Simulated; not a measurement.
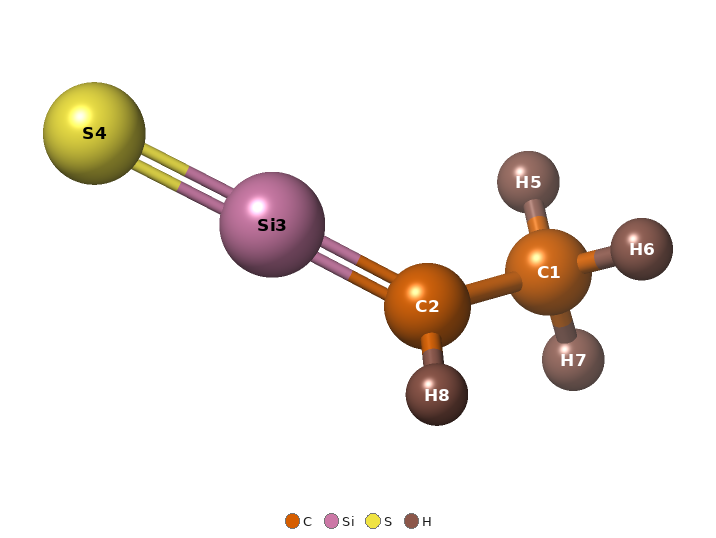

The geometry was computed by an optimisation with PBE0-D4/def2-TZVP. No frequency run is at hand to confirm it as a minimum.

Give these bond angles: C2–C1–H5, C2–C1–H6, H5–C1–H6, H6–C1–H7, C1–C2–Si3, C1–C2–H8, Si3–C2–H8, C2–Si3–S4.

| angle | degrees |
| --- | --- |
| C2–C1–H5 | 112.5 |
| C2–C1–H6 | 111.0 |
| H5–C1–H6 | 107.3 |
| H6–C1–H7 | 107.5 |
| C1–C2–Si3 | 128.4 |
| C1–C2–H8 | 118.3 |
| Si3–C2–H8 | 113.3 |
| C2–Si3–S4 | 179.1 |

Timing: the PBE0-D4/def2-TZVP relaxation behind this (8 atoms in its input) took 35 s (wall time) on 2 threads of Arm Neoverse V2. The host was shared, so the time is rough. The program was a development build.
